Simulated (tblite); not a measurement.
## Single-point calculation of BSiH₂Cl

BSiH₂Cl, multiplicity 3, computed with GFN1-xTB, R-SCC, GBe solvent (tblite 0.8.0).

The geometry comes from this level: GFN2-xTB.

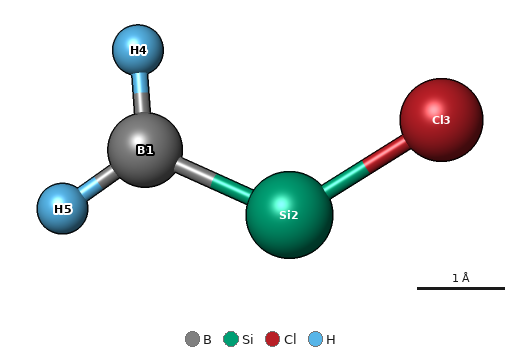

The structure as given in the input (ball-and-stick view, seen at a tilt; atoms are numbered from 1 in the order of the input).

Input file (calc.py)
```python
import json
import numpy as np
from tblite.interface import Calculator
from tblite.interface import symbols_to_numbers

geometry = """
B     -0.674100     0.367960    -0.302510
Si     0.334580    -1.081930     0.357550
Cl     2.311390    -0.930270     0.961480
H     -0.184480     1.431210    -0.387430
H     -1.787390     0.213030    -0.629090
"""
lines = [l.split() for l in geometry.strip().splitlines()]
symbols = [l[0] for l in lines]
numbers = np.array(symbols_to_numbers(symbols))
positions = np.array([l[1:4] for l in lines], float) / 0.529177210903

calculator = Calculator("GFN1-xTB", numbers, positions, charge=0, uhf=2)
calculator.add("gbe-solvation", 40, "p16")
result = calculator.singlepoint()

print(f"E(total): {result.get('energy'):.8f} Eh")
eps = np.atleast_2d(result.get("orbital-energies")) * 27.211386
occ = np.atleast_2d(result.get("orbital-occupations"))
filled = occ.sum(axis=0) if eps.shape[0] == 1 else occ[0]
homo = np.nonzero(filled > 0.5)[0].max()
print("  MO   occupation   energy/eV")
for i in range(max(0, homo - 4), min(eps.shape[1], homo + 5)):
    print(f"{i + 1:4d} {filled[i]:10.4f} {eps[0, i]:12.4f}")
mu = result.get("dipole") * 2.541746
print(f"dipole: {np.linalg.norm(mu):.4f} D, components " + " ".join(f"{c:.4f}" for c in mu))
q = result.get("charges")
print("Charges:", " ".join(f"{s}{i + 1}={c:+.4f}" for i, (s, c) in enumerate(zip(symbols, q))))
out = {k: np.asarray(result.get(k)).tolist() for k in ("energy", "gradient", "charges", "dipole", "orbital-energies", "orbital-occupations")}
out.update(symbols=symbols, positions=(positions * 0.529177210903).tolist())
json.dump(out, open("results.json", "w"))
```

Launch command:
```bash
python calc.py
```

Output
```
------------------------------------------------------------
  cycle        total energy    energy error   density error
------------------------------------------------------------
      1     -8.486309741304  -8.5436070E+00   5.1106575E-01
      2     -8.487579103511  -1.2693622E-03   2.9817101E-01
      3     -8.487321993101   2.5711041E-04   2.9438060E-02
      4     -8.487958972401  -6.3697930E-04   1.0808750E-02
      5     -8.487963680245  -4.7078438E-06   2.9117091E-03
      6     -8.487963238321   4.4192406E-07   1.3553953E-03
      7     -8.487964531344  -1.2930238E-06   1.2576674E-04
      8     -8.487964542539  -1.1194510E-08   1.7695488E-05
------------------------------------------------------------

 total:                                   0.006 sec
E(total): -8.48796454 Eh
  MO   occupation   energy/eV
   5     2.0000     -13.0554
   6     2.0000     -12.3166
   7     2.0000     -12.0288
   8     1.0000      -8.7464
   9     1.0000      -8.7105
  10     0.0000      -5.7333
  11     0.0000      -4.8499
  12     0.0000      -2.9700
  13     0.0000      -1.8067
dipole: 1.9612 D, components -0.6595 -1.8350 0.2106
Charges: B1=-0.0132 Si2=+0.3020 Cl3=-0.1504 H4=-0.0648 H5=-0.0736
```

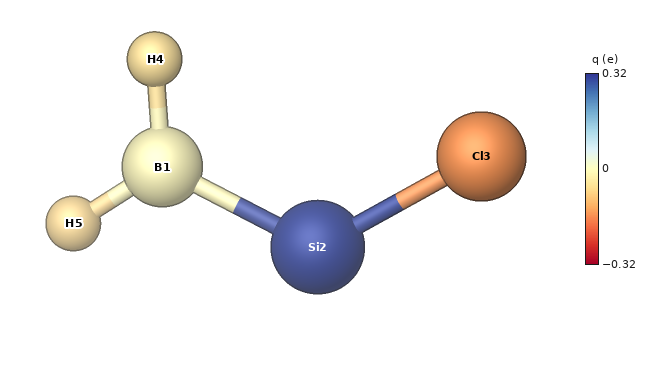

Mulliken charges, as the colour of each atom (ball-and-stick view, seen at a tilt; atoms are numbered from 1 in the order of the input). By element: B −0.01, Si +0.30, Cl −0.15 and H −0.07 to −0.06 e.

Key numbers

```json
{"quantity": "outcome", "value": "converged"}
{"quantity": "total energy", "value": "−8.487965 hartree"}
{"quantity": "basis functions", "value": "26"}
{"quantity": "largest force", "value": "1.140 eV/Å"}
{"quantity": "dipole moment", "value": "1.96 D"}
{"quantity": "hardware", "value": "1 thread of Intel Xeon @ 2.50GHz (Skylake/Cascade Lake), 189 GiB of memory available, shared host"}
{"quantity": "peak memory", "value": "0.11 GiB"}
```

Remarks

Settings chosen away from the usual ones: epsilon. The record of the run, not the program, notes: no spin polarisation.

The tblite run behind this (5 atoms in its input) took 0.37 s of wall time on one thread of Intel Xeon at 2.5 GHz (Skylake/Cascade Lake). The machine was shared, so the time is rough.
